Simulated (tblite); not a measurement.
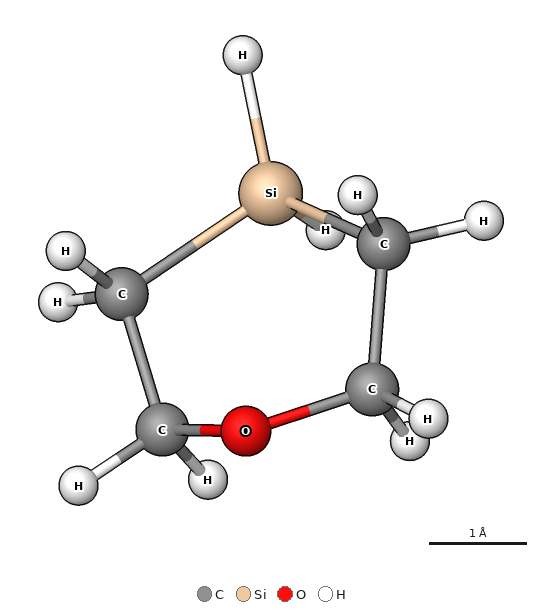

*The structure (ball-and-stick view, seen at a tilt).*

# Nudged elastic band, with input and output: C4H10OSi

C4H10OSi, computed with GFN2-xTB climbing-image nudged elastic band, gas phase (tblite 0.8.0).

### What the program printed
```
image   E - E0 / eV
  0       0.0000
  1       0.0281
  2       0.0855
  3       0.1344
  4       0.1471
  5       0.1252
  6       0.1023
```

This output came from the following input.

### Input file
```
{"job": {"xc": "GFN2-xTB", "basis": "xTB", "kind": "neb"}, "charge": 0, "multiplicity": 1}
C      1.502922    -0.472060     0.016856
C      1.159520     0.969647     0.398621
Si    -0.588765     1.390386    -0.220758
C     -1.541597    -0.212596     0.152868
C     -0.660943    -1.419099    -0.180033
O      0.577275    -1.421654     0.490668
H      2.459157    -0.768604     0.459462
H      1.589307    -0.553884    -1.078729
H      1.921103     1.630867    -0.013054
H      1.207623     1.058585     1.484618
H     -0.562123     1.630895    -1.671123
H     -1.156550     2.539194     0.488354
H     -2.469283    -0.290741    -0.412763
H     -1.803354    -0.259188     1.210643
H     -0.492628    -1.464739    -1.268179
H     -1.149262    -2.348064     0.131137
```

The first line tells a small driver script what to run in tblite; the rest is the geometry in Å.

Launched with:
```bash
OMP_NUM_THREADS=1 python <driver script> task.json out
```

### Results in brief

```csv
quantity,value
outcome,converged
forward barrier,0.147 eV
hardware,"1 CPU thread, shared host"
wall time,1.4 s
peak memory,0.19 GiB
```

Hardware used: one thread of AMD EPYC 7B13. The machine was shared with other jobs.
